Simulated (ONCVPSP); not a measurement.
# Cu: generating and testing an ONCV potential

Task: generate the file, and judge it by its errors in other configurations, its logarithmic derivatives, its ghosts and its cutoff.

The numbers are computed with ONCVPSP 4.0.1.1 (patched build) (PBE, scalar-relativistic, spin-unpolarised reference atom).

### Step 1. The atom and the settings

The settings as typed:

```
element                 : copper (Cu, Z = 29)
type                    : optimised norm-conserving Vanderbilt (ONCV)
frozen core             : [Ne]
valence charge          : 19
reference configuration : 3s2 3p6 3d10 4s0.75 (charge +0.25)
partial waves           : 3s+4s: rc 1.00 bohr, ncon 3, nbas 6, qcut 10 1/bohr, 2 projectors; 3p: rc 0.70 bohr, ncon 4, nbas 8, qcut 11 1/bohr, 2 projectors, debl 1.4 Ha; 3d: rc 1.40 bohr, ncon 4, nbas 9, qcut 9 1/bohr, 2 projectors, debl 0.4 Ha
local potential         : polynomial inside 0.60 bohr (lpopt 5, dvloc0 0 Ha)
core correction         : polynomial model core, fcfact 0.6
```

The nodes and maxima of the atom's own shells, from an earlier all-electron run, set the scale for the radii.

All-electron outer shells of the reference configuration (PBE, scalar-relativistic, ld1.x):

```
shell  level (eV)  outermost node (bohr)  outermost maximum (bohr)
   2p     -918.91                      –                      0.16
   3s     -116.68                   0.29                      0.61
   3p      -74.13                   0.26                      0.62
   3d       -7.02                      –                      0.60
   4s       -6.31                   0.89                      2.24
   4p       -1.99                   0.97                      3.30
```

### Step 2. The generation run

File Cu.dat:

```
# ATOM AND REFERENCE CONFIGURATION
# atsym  z   nc   nv     iexc    psfile
  Cu 29.00    3    4        4      upf
#
#   n    l    f
    1    0    2.00
    2    0    2.00
    2    1    6.00
    3    0    2.00
    3    1    6.00
    3    2   10.00
    4    0    0.75
#
# PSEUDOPOTENTIAL AND OPTIMIZATION
# lmax
    2
#
#   l,   rc,      ep,       ncon, nbas, qcut
    0    1.00    0.00    3    6   10.00
    1    0.70    0.00    4    8   11.00
    2    1.40    0.00    4    9    9.00
#
# LOCAL POTENTIAL
# lloc, lpopt,  rc(5),   dvloc0
    4    5    0.60    0.00
#
# VANDERBILT-KLEINMAN-BYLANDER PROJECTORs
# l, nproj, debl
    0    2    1.20
    1    2    1.40
    2    2    0.40
#
# MODEL CORE CHARGE
# icmod, fcfact, rcfact
    1    0.60    0.00
#
# LOG DERIVATIVE ANALYSIS
# epsh1, epsh2, depsh
   -6.00    5.00    0.04
#
# OUTPUT GRID
# rlmax, drl
    6.00    0.01
#
# TEST CONFIGURATIONS
# ncnf
    4
# nvcnf
#   n    l    f
    4
    3    0    2.00
    3    1    6.00
    3    2   10.00
    4    0    1.00
#
    4
    3    0    2.00
    3    1    6.00
    3    2   10.00
    4    0    0.00
#
    4
    3    0    2.00
    3    1    6.00
    3    2    9.00
    4    0    0.00
#
    4
    3    0    2.00
    3    1    6.00
    3    2    8.00
    4    0    0.00
#
```

Command:

```console
oncvpsp.x < Cu.dat > Cu.out
```

The output, Cu.out (without the consistency checks and plot data):

```text
ONCVPSP  (Optimized Norm-Conservinng Vanderbilt PSeudopotential)
scalar-relativistic version 4.0.1.1, modified

#   n    l    f        energy (Ha)
    1    0    2.00    -3.2534727E+02
    2    0    2.00    -3.9115983E+01
    2    1    6.00    -3.3769214E+01
    3    0    2.00    -4.2880110E+00
    3    1    6.00    -2.7242434E+00
    3    2   10.00    -2.5817564E-01
    4    0    0.75    -2.3192806E-01

Reference configufation results
  iterations    31
  all-electron total energy (Ha)   -1.65479908D+03

Begin loop to  construct optimized pseudo wave functions
and semi-local pseudopoentials for all angular momenta

Calculating optimized projector #   1

 for l=   0

    Fraction of norm inside rc  0.863642
    Optimizing pswf for qcut=   9.98 a_B^-1,  ecut=  49.82 Ha
    Residual kinetic energy error=  1.08D-04 Ha

    Energy error per electron        Cutoff
         Ha          eV             Ha
         0.01000     0.27211       31.68
         0.00100     0.02721       41.34
         0.00010     0.00272       51.22

Calculating optimized projector #   2

 for l=   0

    Fraction of norm inside rc  0.024150
    Optimizing pswf for qcut=   9.98 a_B^-1,  ecut=  49.82 Ha
    Residual kinetic energy error=  2.43D-05 Ha

    Energy error per electron        Cutoff
         Ha          eV             Ha
         0.01000     0.27211       10.07
         0.00100     0.02721       34.16
         0.00010     0.00272       44.43
         0.00001     0.00027       65.81

WARNING wellstate: negative energy specified for n= 4 l=  1
WARNING scattering state with energy  0.25000000
WARNING will be used for the first projector

   Wellstate for l =  1  n =  4
     eigenvalue =   0.2500
     asymptotic potential =   0.7500
     half-point radius =  3.1465

Calculating optimized projector #   1

 for l=   1

    Fraction of norm inside rc  0.487318
    Optimizing pswf for qcut=  11.00 a_B^-1,  ecut=  60.53 Ha
    Residual kinetic energy error=  2.60D-03 Ha

    Energy error per electron        Cutoff
         Ha          eV             Ha
         0.01000     0.27211       33.70
         0.00100     0.02721      128.39
         0.00010     0.00272      388.15
         0.00001     0.00027      448.54

Calculating optimized projector #   2

 for l=   1

    Fraction of norm inside rc  0.031343
    Optimizing pswf for qcut=  11.00 a_B^-1,  ecut=  60.53 Ha
    Residual kinetic energy error=  2.29D-04 Ha

    Energy error per electron        Cutoff
         Ha          eV             Ha
         0.01000     0.27211       24.94
         0.00100     0.02721       34.87
         0.00010     0.00272      110.33
         0.00001     0.00027      498.21

   Wellstate for l =  2  n =  4
     eigenvalue =   0.1418
     asymptotic potential =   0.6418
     half-point radius =  9.6233

Calculating optimized projector #   1

 for l=   2

    Fraction of norm inside rc  0.787363
    Optimizing pswf for qcut=   8.99 a_B^-1,  ecut=  40.44 Ha
    Residual kinetic energy error=  1.10D-03 Ha

    Energy error per electron        Cutoff
         Ha          eV             Ha
         0.01000     0.27211       34.42
         0.00100     0.02721       41.75
         0.00010     0.00272      148.35
         0.00001     0.00027      201.72

Calculating optimized projector #   2

 for l=   2

    Fraction of norm inside rc  0.027499
    Optimizing pswf for qcut=   8.99 a_B^-1,  ecut=  40.44 Ha
    Residual kinetic energy error=  6.86D-05 Ha

    Energy error per electron        Cutoff
         Ha          eV             Ha
         0.01000     0.27211       25.45
         0.00100     0.02721       33.49
         0.00010     0.00272       39.44
         0.00001     0.00027       64.76

Construct Vanderbilt / Kleinmman-Bylander projectors

B matrix Hermiticity error, ll=   0
   1   2    4.5443E-04

  Orthonormal projector coefficients  2.7972E+01  3.8384E+00

B matrix Hermiticity error, ll=   1
   1   2    3.8432E-04

  Orthonormal projector coefficients  2.2460E+01  7.9445E+00

B matrix Hermiticity error, ll=   2
   1   2    2.2599E-05

  Orthonormal projector coefficients -8.1733E+00 -7.5190E+00

Model core correction analysis
  based on d2Exc/dn_idn_j

d2excae - all-electron derivatives

   -4.330488D-02   -4.001505D-02   -2.732006D-02   -1.332018D-03
   -4.003718D-02   -3.829109D-02   -2.670244D-02   -1.287640D-03
   -2.748164D-02   -2.688387D-02   -2.210627D-02   -1.139298D-03
   -1.539192D-03   -1.574458D-03   -1.535537D-03   -2.388115D-04

d2excps - pseudofunction derivatives with no core correction

   -5.191560D-02   -4.318661D-02   -2.590024D-02   -2.011758D-03
   -4.321033D-02   -4.100376D-02   -2.660398D-02   -1.566766D-03
   -2.606162D-02   -2.678529D-02   -2.307364D-02   -8.950658D-04
   -2.219039D-03   -1.853526D-03   -1.291249D-03   -2.506496D-04

rms 2nd derivative error    2.595882E-03

Polynomial model core charge

d2excps - pseudofunction derivatives with core correction

   -4.042879D-02   -3.913278D-02   -2.563435D-02   -1.361370D-03
   -3.915472D-02   -3.868611D-02   -2.640267D-02   -1.340206D-03
   -2.579561D-02   -2.658394D-02   -2.313948D-02   -8.761454D-04
   -1.568468D-03   -1.626947D-03   -1.272327D-03   -2.140135D-04

rms 2nd derivative error    1.032687E-03

Pseudoatom total energy -189.283452

Diagnostic tests using Vanderbilt-Kleinman-Bylander pseudopotentials
  1 or more projectors used as specified by nproj input data

   l    rcore       rmatch      e in        delta e   norm test  slope test

   0   1.0029254   1.0333764  -4.2880110   0.0000626   1.0002410   1.0002633
   0   1.0029254   1.0333764  -0.2319281   0.0000085   1.0000838   1.0000791

   1   0.7004704   0.7217382  -2.7242434  -0.0000886   1.0002264   1.0003543
   1   0.7004704   0.7217382   0.2500000   0.0000726   1.0005615   1.0005615

   2   1.4020244   1.4445929  -0.2581756  -0.0000047   1.0001310   1.0001356
   2   1.4020244   1.4445929   0.1418244  -0.0000014   1.0002156   1.0002156

 Testing for bound ghosts
   n   l    E NL Schr. Eq   E Basis Diag.   E Cutoff

   1   0       -4.287948       -4.287957    126.71
   2   0       -0.231920        0.196658    126.71

   2   1       -2.724332       -2.706282    614.59

   3   2       -0.258180       -0.254381    225.55

 Testing for highly-localized positive-energy ghosts
       l    <radius>/rc     E Basis Diag.   E Cutoff

       0        0.752971       16.188087    126.71  WARNING - GHOST(+)

Test configuration 0

   n   l     f        eae           eps        diff
   1   0  2.0000 -325.34726657
   2   0  2.0000  -39.11598291
   2   1  6.0000  -33.76921395
   3   0  2.0000   -4.28801097   -4.28794841    6.26D-05
   3   1  6.0000   -2.72424340   -2.72433204   -8.86D-05
   3   2 10.0000   -0.25817564   -0.25818029   -4.65D-06
   4   0  0.7500   -0.23192806   -0.23191952    8.54D-06

    Total energies and differences
      AE_ref= -1.65479908D+03  AE_tst= -1.65479908D+03  dif=  0.00D+00
      PS_ref= -1.89283452D+02  PS_tst= -1.89283452D+02  dif= -5.68D-13
      PSP excitation error=  5.68D-13

Test configuration 1

   n   l     f        eae           eps        diff
   1   0  2.0000 -325.27451999
   2   0  2.0000  -39.04522397
   2   1  6.0000  -33.69828223
   3   0  2.0000   -4.21529237   -4.21523503    5.73D-05
   3   1  6.0000   -2.65123870   -2.65144432   -2.06D-04
   3   2 10.0000   -0.18516466   -0.18508097    8.37D-05
   4   0  1.0000   -0.16941097   -0.16948569   -7.47D-05

    Total energies and differences
      AE_ref= -1.65479908D+03  AE_tst= -1.65484922D+03  dif= -5.01D-02
      PS_ref= -1.89283452D+02  PS_tst= -1.89333558D+02  dif= -5.01D-02
      PSP excitation error= -3.18D-05

Test configuration 2

   n   l     f        eae           eps        diff
   1   0  2.0000 -325.59186900
   2   0  2.0000  -39.35290449
   2   1  6.0000  -34.00678728
   3   0  2.0000   -4.53200588   -4.53202919   -2.33D-05
   3   1  6.0000   -2.96913099   -2.96886837    2.63D-04
   3   2 10.0000   -0.50194273   -0.50231027   -3.68D-04

    Total energies and differences
      AE_ref= -1.65479908D+03  AE_tst= -1.65454971D+03  dif=  2.49D-01
      PS_ref= -1.89283452D+02  PS_tst= -1.89034218D+02  dif=  2.49D-01
      PSP excitation error=  1.41D-04

Test configuration 3

   n   l     f        eae           eps        diff
   1   0  2.0000 -326.21755518
   2   0  2.0000  -39.99094519
   2   1  6.0000  -34.64342349
   3   0  2.0000   -5.15541721   -5.15446468    9.53D-04
   3   1  6.0000   -3.58743895   -3.58699318    4.46D-04
   3   2  9.0000   -1.08881248   -1.08730152    1.51D-03

    Total energies and differences
      AE_ref= -1.65479908D+03  AE_tst= -1.65376575D+03  dif=  1.03D+00
      PS_ref= -1.89283452D+02  PS_tst= -1.88250356D+02  dif=  1.03D+00
      PSP excitation error=  2.34D-04

Test configuration 4

   n   l     f        eae           eps        diff
   1   0  2.0000 -326.98917842
   2   0  2.0000  -40.78273461
   2   1  6.0000  -35.43330306
   3   0  2.0000   -5.90521701   -5.89880385    6.41D-03
   3   1  6.0000   -4.32924979   -4.32428820    4.96D-03
   3   2  8.0000   -1.79749025   -1.78561824    1.19D-02

    Total energies and differences
      AE_ref= -1.65479908D+03  AE_tst= -1.65233181D+03  dif=  2.47D+00
      PS_ref= -1.89283452D+02  PS_tst= -1.86822017D+02  dif=  2.46D+00
      PSP excitation error=  5.84D-03
```

Wall time 3.1 s (1 thread of Intel Xeon 6975P-C, shared host).

The projector energies used in the p channel were -2.724, 0.250 Ha; the program set a typed value aside.

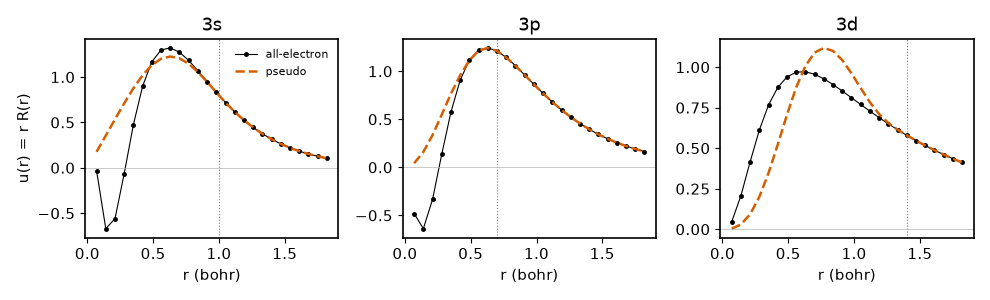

All-electron and pseudo partial waves (3s, 3p, 3d), with the matching radii dotted. The curves join 26 sampled radii, too few to resolve the innermost nodes.

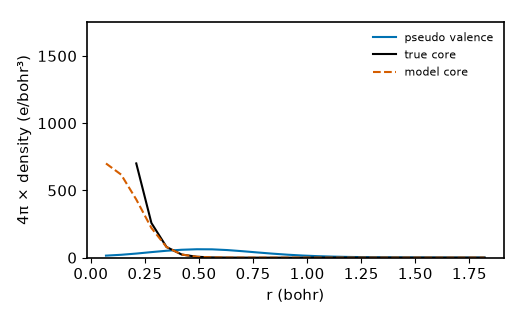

Valence density, true core and model core. The true core is left out near the nucleus, where the program caps it.

### Step 3. Transferability, from the output's test configurations

The tests as a table, with energies relative to 3s2 3p6 3d10 4s0.75.

| valence configuration | charge | ΔE all-electron (eV) | error AE − PS (meV) |
| --- | --- | --- | --- |
| 3s2 3p6 3d10 4s1 | 0 | -1.364 | -0.9 |
| 3s2 3p6 3d10 4s0 | +1 | 6.786 | +3.8 |
| 3s2 3p6 3d9 4s0 | +2 | 28.118 | +6.4 |
| 3s2 3p6 3d8 4s0 | +3 | 67.138 | +159 |

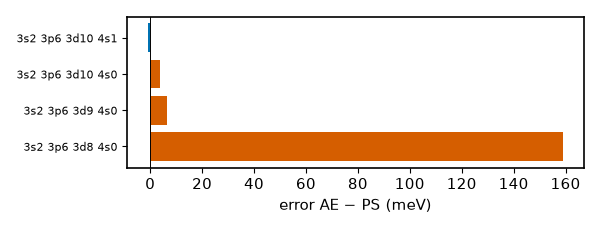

Error of the potential in each test configuration.

### Step 4. Does it scatter like the atom?

Taken from the files of the generation run. The phase is arctan(r·R′/R) of the radial function R, unwrapped, with energies in Ha. A pole is an energy at which the radial function vanishes at the test radius. The pseudo phase is shifted by a multiple of π to meet the all-electron one at the reference energy. Levels narrower than the energy grid can be missing from the poles. The last column is the largest difference on the grid between −0.5 and +0.5 Ha.

| channel | radius (bohr) | reference (Ha) | poles AE | poles PS | window around the reference with phases within 0.05 rad (Ha) | largest difference near zero (rad) |
| --- | --- | --- | --- | --- | --- | --- |
| s | 1.01 | -0.23 | -2.27 | -2.27 | the whole range | 0.000 |
| p | 0.71 | -2.72 | none | none | the whole range | 0.000 |
| d | 1.42 | -0.26 | 0.35 | 0.35 | below 2.7 | 0.000 |

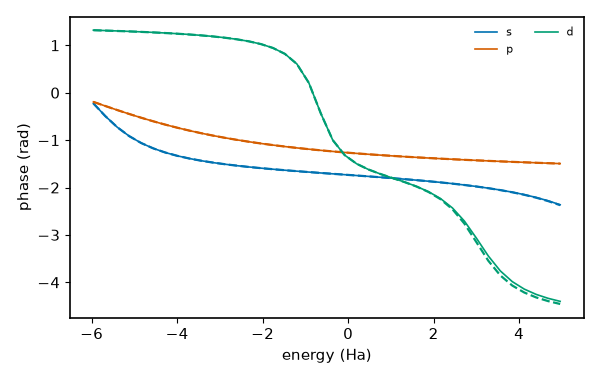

Phases by channel: all-electron solid, pseudo dashed.

### Step 5. Plane-wave cutoff and ghosts

From the same output: the cutoffs (Ha) at which the residual kinetic energy of the hardest occupied pseudo-wave falls to 1 and 0.1 mHa per electron are 128 Ha and 388 Ha.

The program's own ghost test: no bound ghost flagged; GHOST(+) flagged for s at 440.5 eV.

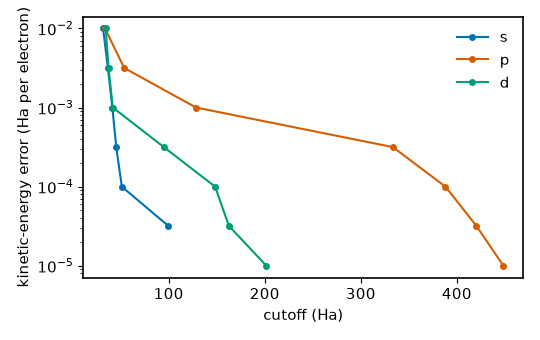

Convergence profile of the first projector's wave in each channel.

### Step 6. Outcome

| quantity | value |
| --- | --- |
| cutoffs for 1 and 0.1 mHa per electron, occupied waves | 128 Ha and 388 Ha |
| bound ghosts | none found |
| GHOST(+) flags | s at 441 eV |
| largest test error (AE − PS) | +159 meV, for 3s2 3p6 3d8 4s0 |
| largest phase difference near zero energy, channels read | 0.000 rad |
| rms error of d²Exc/dn², without and with the model core | 2.60 and 1.03 mHa |
| projector energies reset by the program | p: -2.724, 0.250 Ha |

**Reading.** By total energies transferability is fair for so large an energy: the largest error is 159 meV on 67.1 eV, for 3s2 3p6 3d8 4s0. That test lies far up in energy; among those under 40 eV, nearer to bonding, the largest error is 6.4 meV. By its cutoff, 128 Ha for the looser tolerance, it is very hard. The tighter tolerance needs 388 Ha, and converged work needs a cutoff nearer that. At the looser tolerance the 3p wave is the slowest; 3d needs 42 Ha. No bound ghost shows below the valence levels. Near zero energy the phases of the channels with partial waves agree within 0.001 rad. The program also flags highly localised states, GHOST(+) (s).
